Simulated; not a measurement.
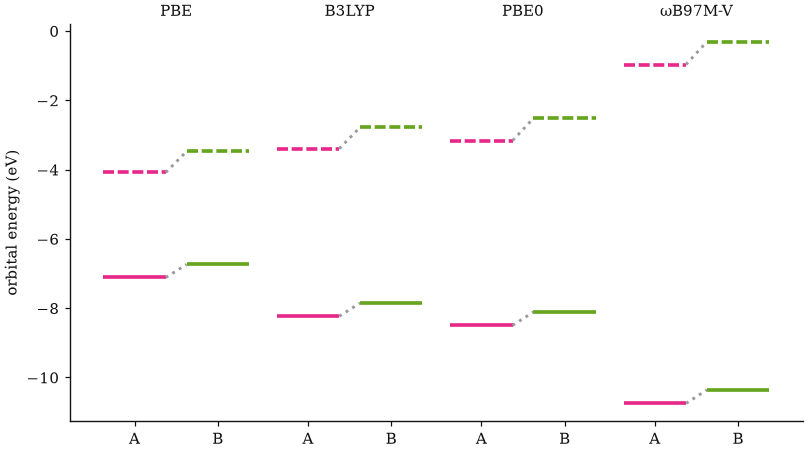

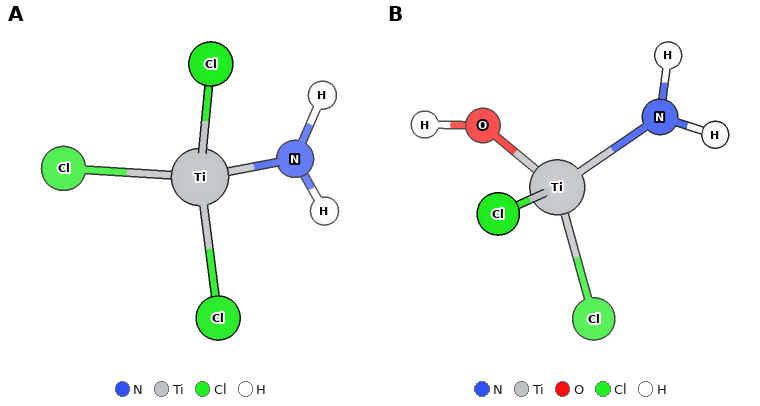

One change: A, TiNH₂Cl₃ (SMILES [NH2][Ti]([Cl])([Cl])[Cl]), becomes B, TiNH₃OCl₂ (SMILES [NH2][Ti]([OH])([Cl])[Cl]). Cl on Ti is replaced by OH. HOMO (solid) and LUMO (dashed) computed in def2-TZVPP at PBE0-D4/def2-TZVP geometries, both minima by their frequencies, gas phase.

What does the change do to HOMO and LUMO?

Answer. PBE: the HOMO rises by 0.38 eV, the LUMO rises by 0.61 eV, and the separation goes from 3.03 to 3.26 eV. B3LYP: the HOMO rises by 0.38 eV, the LUMO rises by 0.62 eV, and the separation goes from 4.84 to 5.07 eV. PBE0: the HOMO rises by 0.39 eV, the LUMO rises by 0.64 eV, and the separation goes from 5.34 to 5.59 eV. ωB97M-V: the HOMO rises by 0.39 eV, the LUMO rises by 0.66 eV, and the separation goes from 9.78 to 10.05 eV.

Do the functionals agree on the effect?

Answer. They agree on the direction for both levels; the HOMO shift lies between 0.38 and 0.39 eV and the LUMO shift between 0.61 and 0.66 eV, while the separations themselves differ by up to 6.8 eV between functionals.
